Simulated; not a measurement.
## Single-point calculation of C2H10OSi2 (charge +1)

The run: single-point calculation of C2H10OSi2, charge +1, multiplicity 2. Method and program: HF/STO-3G, UHF.

The geometry was optimised with HF/STO-3G.

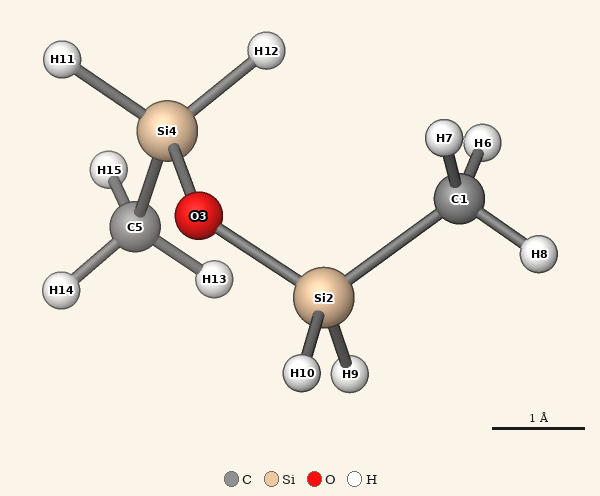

The structure (ball-and-stick view, seen at a tilt; atoms are numbered from 1 in the order of the input). Bond lengths as drawn: C–H 1.08 Å, C–Si 1.86 Å, H–Si 1.42 to 1.43 Å and O–Si 1.65 Å.

### The input
```yaml
basis:
  gaussian:
    orbitals: STO-3G
crystal:
  periodic: [false, false, false]
  atoms:
    - {symbol: C, position_ang: [-2.466258, 0.293389, -0.159736]}
    - {symbol: Si, position_ang: [-1.055300, -0.647908, -0.926415]}
    - {symbol: O, position_ang: [0.283265, 0.302136, -1.115743]}
    - {symbol: Si, position_ang: [1.271356, 0.877952, 0.076853]}
    - {symbol: C, position_ang: [2.293026, -0.477696, 0.840447]}
    - {symbol: H, position_ang: [-2.237219, 0.621273, 0.845633]}
    - {symbol: H, position_ang: [-2.720124, 1.170683, -0.739888]}
    - {symbol: H, position_ang: [-3.350548, -0.327882, -0.104651]}
    - {symbol: H, position_ang: [-0.765439, -1.778021, -0.105325]}
    - {symbol: H, position_ang: [-1.437555, -1.107366, -2.218323]}
    - {symbol: H, position_ang: [2.132099, 1.845754, -0.513680]}
    - {symbol: H, position_ang: [0.511882, 1.508042, 1.107172]}
    - {symbol: H, position_ang: [1.680505, -1.211982, 1.346772]}
    - {symbol: H, position_ang: [2.880703, -0.999109, 0.096515]}
    - {symbol: H, position_ang: [2.979598, -0.069274, 1.570370]}
total_charge: 1
hamiltonian:
  xc: hf
magnetization:
  spin_polarized: true
  initial_magnetization: 1
```

Command:
```bash
dft run input.yaml --threads 1 --pin off --max-ram 3480MiB --events-out events.jsonl --progress --plain --runs-dir runs
```

### Log
```
Functional definition: HF
  name "HF"
  exchange = exact_x
  correlation = 0
541 factors; integrals over basis functions are off by at most 3.2e-5 eV
mean field evaluation 1: about -19738.2191 eV, gradient 1.9e1 eV
mean field evaluation 2: about -19738.3412 eV, gradient 1.9e1 eV
mean field evaluation 4: about -19742.4807 eV, gradient 5.6e0 eV
mean field evaluation 8: about -19743.6490 eV, gradient 2.2e-1 eV
mean field evaluation 16: about -19743.6477 eV, gradient 1.5e-5 eV
mean field evaluation 32: about -19743.3943 eV, gradient 6.1e-1 eV
mean field -19743.64774602 eV, -725.5656719411 hartree, gradient 1.5e-5 eV, S^2 0.757295; 1 other end points of the search recorded, 0 dependent functions left out
reference -19743.64774602 eV, -725.5656719411 hartree; 29, 28 occupied and 14, 15 virtual orbitals, 541 factors
Total energy: -19743.64774602 eV, -725.5656719411 hartree
```

### Key numbers

- outcome: converged
- total energy: −725.565672 hartree
- basis functions: 43
- ⟨S²⟩: 0.757
- SCF solution under orbital rotations: stable
- hardware: 1 thread of Arm Neoverse V1, 24 GiB of memory available, shared host
- wall time: 0.99 s
- peak memory: 0.098 GiB
